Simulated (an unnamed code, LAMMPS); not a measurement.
# Glassy 63GeO2-37SiO2 (mol %) (105 atoms): from LDA to hybrid functionals, part 3 of 3

Wanted: a ladder of functionals for glassy 63GeO2-37SiO2 (mol %) (105 atoms) at one geometry.

unnamed code; Kohn-Sham DFT, PBE, PAW (set soft_2), plane waves.

The cell: 22 Ge, 13 Si and 70 O. The quench rate of 25 K/ps is orders of magnitude faster than experiment. The network of bonds at the start is that of the classical potential that made the cell. The Brillouin zone is sampled at Γ only, in a cell whose shortest periodic width is 12 Å.

So far. Step 7 (Functional PBEsol): Forces differ from the reference by 94 meV/Å r.m.s., 12 % of their size; the pressure by -2.9 GPa and the gap by -0.023 eV. Step 8 (A changed input): The fault in the input: an unknown accuracy word (support_functions.accuracy = "normal"). The fix is to type low, medium or high.

## 9. With basis.xc_grid = 2 and total_charge = -1

Changed here: basis.xc_grid = 2 and total_charge = -1.

This step: Kohn-Sham DFT, PBE, PAW (set soft_2), plane waves (unnamed code).

The input, input.yaml:

```yaml
crystal:
  lattice:
    - [11.99641, 0.0, 0.0]
    - [0.0, 11.99641, 0.0]
    - [0.0, 0.0, 11.99641]
  atoms:
    [... the 105 atom lines of step 3 ...]
kpoints:
  mp_grid: { grid: [1, 1, 1] }
hamiltonian:
  xc: pbe
scf:
  occupations: { method: fixed }
output:
  forces: true
  stress: true
  populations: true
  dos:
    method: { smearing: { sigma: 0.08 } }
    de: 0.1
    projected: { site_lists: { Ge: [Ge], O: [O], Si: [Si] } }
  eigenvalues: true
basis:
  xc_grid: 2
total_charge: -1
```

Launch:

```
$ dft run input.yaml --threads 4 --pin off --max-ram 8192MiB --backend cpu --events-out ev --progress --plain --runs-dir out
```

Numbers of over 12 decimals in the logs are rounded to 6 here.

What it wrote:

```text
Error: inconsistent input (scf.occupations.method, magnetization): a σ = 0 step fill (method: fixed, or a smearing width below the step floor) cannot realise an odd electron count (781) without a locked total moment — the per-k integer fill puts the same N_el/2 bands in each spin channel; [...]
```

The job ended after 0.09 s (4 threads of Intel Xeon Platinum 8259CL at 2.50GHz (Skylake/Cascade Lake), shared host; peak memory 0.098 GiB).

The run ended with an error.

The program's message: “Error: inconsistent input (scf.occupations.method, magnetization): a σ = 0 step fill (method: fixed, or a smearing width below the step floor) cannot realise an odd electron count (781) without a lock …”

Runs without a result: basis.xc_grid = 2 and total_charge = -1 (refused).

## 10. What each setting buys

Each row is set against the plane-wave reference (Kohn-Sham DFT, PBE, PAW (set soft_2), plane waves; r.m.s. force component 0.813 eV/Å). Times are for 4 threads of Intel Xeon Platinum 8259CL at 2.50GHz (Skylake/Cascade Lake), shared host. The reference's time includes grids, which some other runs skip.

```
                       run  Δ force, r.m.s. (meV/Å)  share of r.m.s. force (%)  Δ pressure (GPa)  Δ gap (eV)  cycles    time  host memory (GiB)
                 reference                        -                          -                 -           -      10    45 s                2.5
          functional HSE06                      165                       20.3             -4.87        1.72      20  12 min                6.5
functional r2SCAN (500 eV)                      139                       17.1             -4.81       0.601      10    89 s                5.1
            functional LDA                      195                       24.0             -6.56     -0.0905      11    39 s                2.4
         functional PBEsol                     94.0                       11.6             -2.90     -0.0226      10    36 s                2.5
```

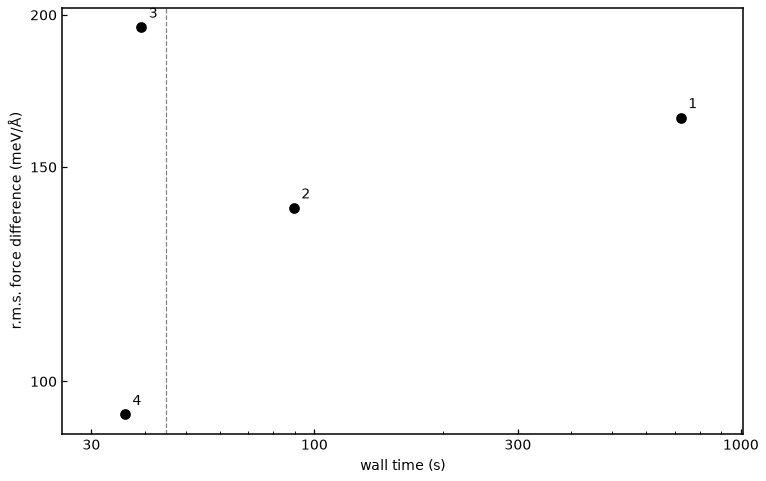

Force difference from the reference against wall time; the dashed line marks the reference's time. Points: 1 functional HSE06; 2 functional r2SCAN (500 eV); 3 functional LDA; 4 functional PBEsol.

## 11. What the reference run shows

The comparisons rest on this run, so its electronic structure is set out here.

Neighbours are counted within 2.23 Å (O-Ge), 2.02 Å (O-Si).

Length of the force by element and coordination:

```
element  coordination  atoms  mean length of the force (eV/Å)  spread  least  most
     Ge           all     22                             1.33   0.534  0.345  2.14
     Ge             4     21                             1.33   0.546  0.345  2.14
     Ge             5      1                             1.22       0   1.22  1.22
      O           all     70                             1.26   0.390  0.560  2.44
     Si           all     13                             1.66   0.637  0.489  2.54
     Si             3      1                             1.37       0   1.37  1.37
     Si             4     12                             1.69   0.657  0.489  2.54
```

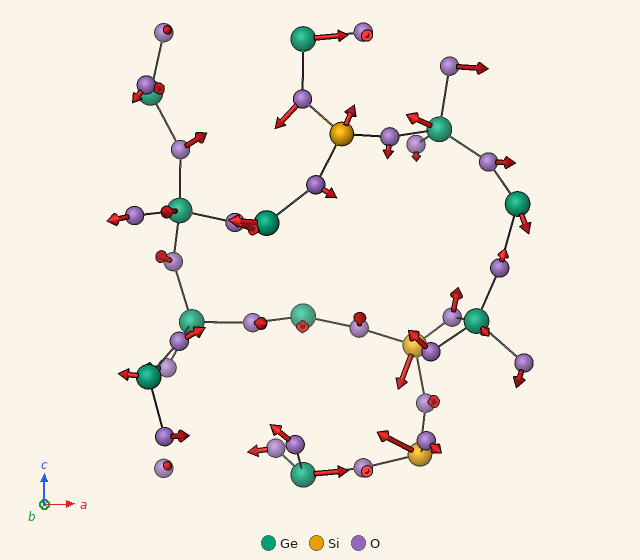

Forces as arrows; the longest in the cell is 2.54 eV/Å. Drawn is a stretch of 11 Å of the 12 Å that the cell measures along a and a slice 4 Å thick, seen along the normal of the ac plane. Bonds to atoms that aren't drawn are left out.

Löwdin charges by element and coordination (they lack the spilled electrons, 0.055 e an atom on average):

```
element  coordination  atoms  mean charge (e)  spread   least    most
     Ge           all     22             1.68  0.0223    1.61    1.71
     Ge             4     21             1.68  0.0171    1.64    1.71
     Ge             5      1             1.61       0    1.61    1.61
      O           all     70           -0.778  0.0184  -0.827  -0.733
     Si           all     13             1.80  0.0282    1.77    1.89
     Si             3      1             1.89       0    1.89    1.89
     Si             4     12             1.79  0.0111    1.77    1.81
```

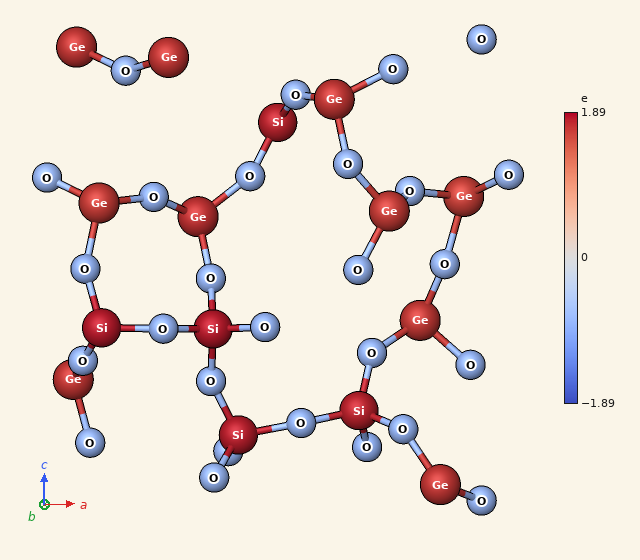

Atoms coloured by Löwdin charge. Drawn is a slice 5 Å thick, seen along the normal of the ac plane. Bonds to atoms that aren't drawn are left out.

States in the cell by windows of 1 eV, zero at the Fermi level; the larger projections on atomic orbitals stand beside the total:

```
from (eV)  to (eV)  total   O p  Ge p  Ge s   O s
      -18      -17   42.2   0.3   5.1   0.5  32.4
      -17      -16    7.3   0.1   1.1   0.1   5.6
      -16      -12    0.0   0.0   0.0   0.0   0.0
      -12      -11    2.0   1.3   0.1   0.3   0.1
      -11      -10   12.7   7.7   0.2   3.0   0.5
      -10       -9   13.5   8.4   0.4   2.6   0.7
       -9       -8   17.7  11.5   1.0   2.3   1.0
       -8       -7   20.5  14.2   1.8   1.6   0.8
       -7       -6   38.1  28.7   4.8   0.3   0.3
       -6       -5   39.3  30.2   6.2   0.1   0.3
       -5       -4   14.4  12.2   0.7   0.0   0.6
       -4       -3   70.9  62.1   2.8   0.2   2.3
       -3       -2   87.7  82.1   1.9   0.1   1.2
       -2       -1   85.6  82.6   1.0   0.1   0.5
       -1        0   17.0  16.5   0.2   0.0   0.1
        0        1    0.6   0.5   0.0   0.0   0.0
        1        2    2.0   0.2   0.1   0.4   0.3
        2        3    2.4   0.3   0.2   1.0   0.5
        3        4    7.8   1.3   0.9   3.3   1.5
        4        5   16.3   2.8   2.4   5.5   2.7
```

The curve was stored every 0.10 eV, coarse against its broadening of 0.08 eV, so these counts are rough.

With fixed occupations the program's Fermi level is the highest filled level; weight inside the gap is the broadening of levels at its edges.

Between -26 and -18 eV lie 311 more states.

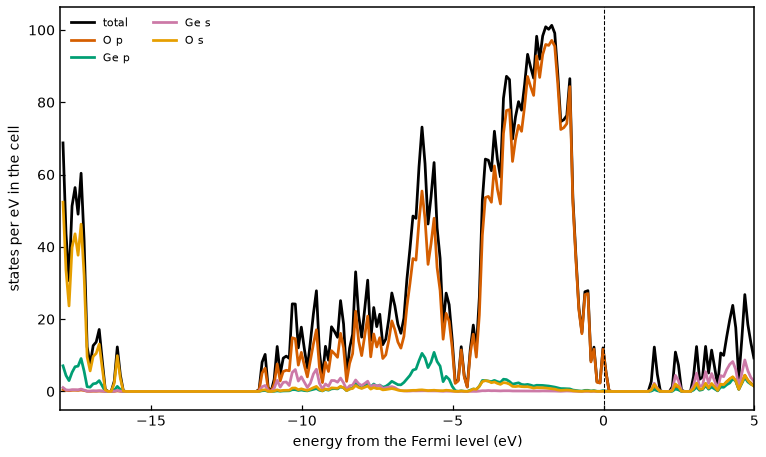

Total and projected density of states, with the broadening of the input.

The levels nearest the highest filled one (over half full), pooled over k-points and spins:

```
level less the highest filled one (eV)  occupation
                                -0.736           2
                                -0.603           2
                                -0.550           2
                                -0.537           2
                                -0.329           2
                                     0           2
                                  1.69           0
                                  2.42           0
                                  3.08           0
                                  3.38           0
                                  3.61           0
                                  3.92           0
```

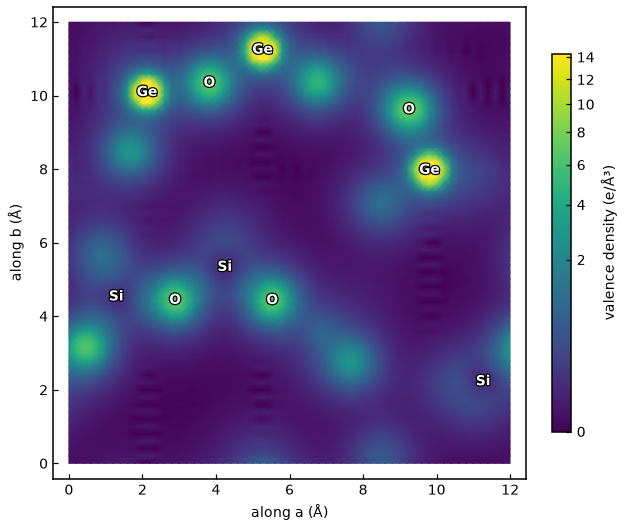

Valence density in the ab plane at fractional z = 0.358, with atoms of Ge and Si and O within 0.2 Å of it. It is the smooth field of the valence electrons, not physical close to the nuclei. The colour scale is stretched toward low values.

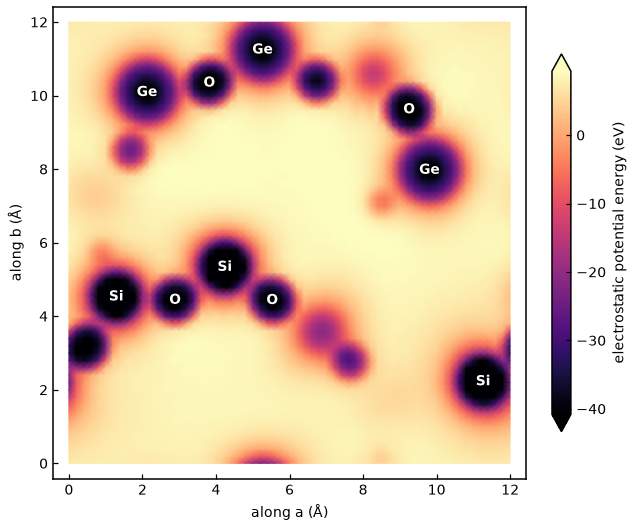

Electrostatic potential energy in the ab plane at fractional z = 0.358, with atoms of Ge and Si and O within 0.2 Å of it. With pseudopotentials it is smooth inside the atoms' cores, unlike the true potential.

Mean Löwdin charges: Ge +1.68, O -0.78, Si +1.80 e (they miss 0.74 % of the electrons, so they add up to more than the cell's charge). The largest share in the top eV of filled states is O p (98 % of the projected weight), and in the lowest eV of empty states Ge s (32 % of the projected weight).

## 12. Distances and neighbours

These statistics describe the geometry on which the runs were made.

Density 2.97 g/cm³, 16.44 Å³ an atom.

g(r), total and by pair (bins of 0.2 Å):

```
r (Å)  total   O-O   O-Ge  O-Si  Ge-Ge  Ge-Si  Si-Si
 1.50   0.81  0.00   0.00  4.93   0.00   0.00   0.00
 1.70   5.20  0.00  12.71  9.95   0.00   0.00   0.00
 1.90   0.15  0.00   0.52  0.00   0.00   0.00   0.00
 2.10   0.00  0.00   0.00  0.00   0.00   0.00   0.00
 2.30   0.00  0.00   0.00  0.00   0.00   0.00   0.00
 2.50   0.59  1.32   0.00  0.00   0.00   0.00   0.00
 2.70   1.92  4.32   0.00  0.00   0.00   0.00   0.00
 2.90   0.84  1.90   0.00  0.00   0.00   0.00   0.00
 3.10   0.42  0.44   0.00  0.00   0.00   2.48   5.92
 3.30   0.80  0.36   0.16  0.35   5.65   5.37   0.78
 3.50   0.57  0.53   0.47  0.86   1.19   0.20   0.00
 3.70   0.95  0.86   1.23  1.38   0.00   0.00   0.00
 3.90   1.05  0.63   1.90  1.42   0.00   0.16   0.00
 4.10   1.07  0.59   1.80  1.80   0.00   0.00   0.95
 4.30   1.17  0.74   1.61  1.67   1.21   0.91   1.31
 4.50   1.25  1.05   1.64  1.34   1.54   0.82   0.00
 4.70   0.99  0.96   1.09  0.78   0.52   1.41   2.23
 4.90   0.93  1.02   0.77  0.54   1.87   1.50   0.67
 5.10   1.21  1.71   0.63  0.87   1.42   1.20   0.63
 5.30   1.10  1.54   0.57  0.61   1.71   1.46   0.59
 5.50   1.07  1.27   0.83  0.77   1.88   1.20   0.27
 5.70   0.89  0.82   0.93  0.98   0.53   1.04   1.76
 5.90   0.94  0.87   0.96  1.05   0.49   1.25   1.65
```

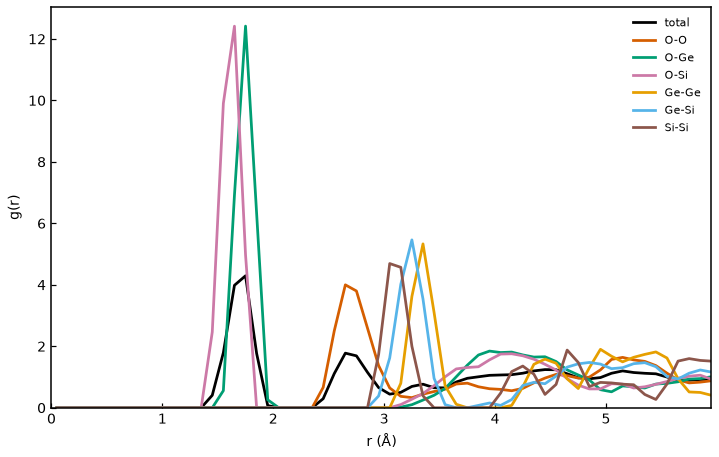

Pair distribution functions, lightly smoothed.

Bonds by pair of elements; cutoffs follow the first minimum of g(r), held within bounds set by covalent radii, and pairs that aren't listed don't count as bonded:

```
pair A-B  cutoff (Å)  bonds  mean length (Å)  spread (Å)  shortest (Å)  B about A  A about B
    O-Ge        2.23     89             1.73       0.033          1.68       1.27       4.04
    O-Si        2.02     51             1.61        0.03          1.51      0.729       3.92
```

How many atoms have how many bonded neighbours:

```
element  mean   2  3   4  5
     Ge  4.04   0  0  21  1
      O     2  70  0   0  0
     Si  3.92   0  1  12  0
```

Oxygen atoms by the number of network formers (Si, P, Ge, B, Al, As, Ga) bound to them:

```
network formers bound to O  O atoms  per cent
                         0        0         0
                         1        0         0
                         2       70       100
```

Network units: each former by its oxygen neighbours and how many of them bridge to another former:

```
former  O neighbours  bridging O  atoms
    Si             3           3      1
    Si             4           4     12
    Ge             4           4     21
    Ge             5           5      1
```

Rings of the network by King's shortest-path rule, up to 12 atoms, one path for each pair of neighbours; H, halogens, alkali and alkaline-earth atoms are left out, and the last column divides by all other atoms, bonded or not:

```
ring size (atoms)  rings  per network atom
                8      9             0.086
               10     11             0.105
               12     22              0.21
```

First main peaks of g(r), for some of the pairs, lie near 2.7 Å (O-O), 1.7 Å (O-Ge), 1.6 Å (O-Si), 3.3 Å (Ge-Ge), 3.2 Å (Ge-Si) and 3.1 Å (Si-Si). By these cutoffs 95 % of Ge atoms have 4, all O atoms have 2 and 92 % of Si atoms have 4 bonded neighbours. 100 % of the oxygens bridge two formers (Si and Ge) and 0 % are non-bridging. The commonest Ge unit has 4 oxygens, 4 of them shared with other formers (21 of 22 atoms). Rings of 12 atoms are the most common (52 % of those counted); sizes run from 8 to 12, where the search stops.

A closer look about Si23, which has 3 bonded neighbours where the commonest count for Si is 4: 13 atoms, nearest first, numbered in the order of the input, with positions taken from that point.

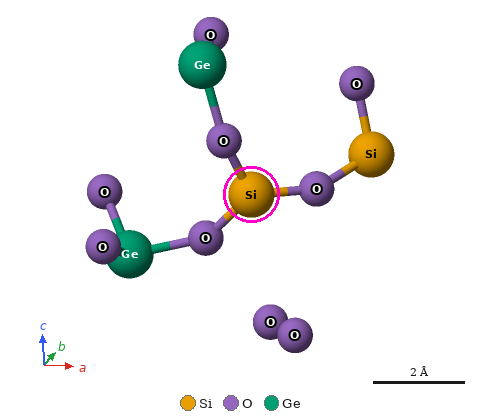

The atoms of the table, within 3.8 Å (arrows a, b, c point along x, y, z); some may hide others; the central atom is ringed.

```
atom      x      y      z  distance (Å)  bonds  Löwdin charge (e)     Fx     Fy  Fz (eV/Å)
Si23   0.00   0.00   0.00          0.00      3               1.89  -0.37   0.13       1.31
 O86  -1.07  -0.09  -1.07          1.51      2              -0.74   0.10   0.37      -2.41
 O40   1.20   0.94  -0.09          1.52      2              -0.75   1.74   0.44      -1.00
 O43  -0.42  -0.50   1.39          1.54      2              -0.75   0.05  -1.48       0.69
Si35   2.02   2.31   0.32          3.08      4               1.80   0.94   1.92       1.38
 Ge4  -2.72  -0.50  -1.44          3.12      4               1.70  -1.73  -1.14       0.36
Ge15  -0.92  -0.34   3.07          3.22      4               1.71  -1.22   0.84       1.33
O100   1.29  -1.11  -2.81          3.29      2              -0.78  -0.97  -0.10       1.43
 O70  -2.77  -2.08  -0.73          3.54      2              -0.79   0.74   0.76       0.64
 O93   1.62   2.65   1.83          3.60      2              -0.80  -1.08  -0.46      -0.64
 O50  -3.61   0.53  -0.39          3.67      2              -0.77   0.11   0.25      -0.73
 O42  -1.28   1.33   3.19          3.68      2              -0.78   1.65  -0.17      -0.12
 O49  -0.17   1.44  -3.47          3.76      2              -0.77  -0.69  -0.83       1.36
```

The column of bonds counts only the pairs O-Ge within 2.23 Å, O-Si within 2.02 Å; other neighbours, such as metal atoms beside each other in a compound, aren't counted, and periodic images can show an atom twice.

## 13. What came out

```json
{
  "free energy per atom": "-1357.1294 eV/atom",
  "pressure": "4.24 GPa",
  "r.m.s. force component": "0.8129 eV/Å",
  "gap (highest filled to lowest empty level)": "1.695 eV",
  "wall time of the 5 DFT runs": "16 min"
}
```

In words: In order of size, the gap is 1.60 eV (LDA), 1.67 eV (PBEsol), 1.69 eV (PBE), 2.30 eV (r2SCAN) and 3.42 eV (HSE06). Among the changes of functional, dispersion, potentials or spin set against this reference, functional LDA moves the forces most, by 195 meV/Å r.m.s. (24 %). The gap changes by +1.72 eV with HSE06.

Filled and empty levels are parted by 1.69 eV (at Γ alone); a semilocal functional tends to put such gaps too low. In a disordered cell it changes from sample to sample, and tail or defect levels can set it. Counting bonds as in the table, 95 % of Ge atoms have 4, all O atoms have 2 and 92 % of Si atoms have 4 bonded neighbours. 100 % of the oxygens bridge two formers (Si and Ge) and 0 % are non-bridging.

What to keep in mind: The geometry was minimised with a classical potential after classical dynamics and isn't relaxed at this level: its force components are 0.81 eV/Å r.m.s. The pressure of 4.2 GPa belongs to a cell and atoms that aren't relaxed at this level.

[Logs are printed without paths, hosts, clocks, repeated set-up lines and the standing remarks that a program may print on its own settings, such as how far it seeks lower states.]

[Hosts, paths, dates, database ids (printed as entryN), source tags and the programs' standing remarks are cut or masked in the printed files.]
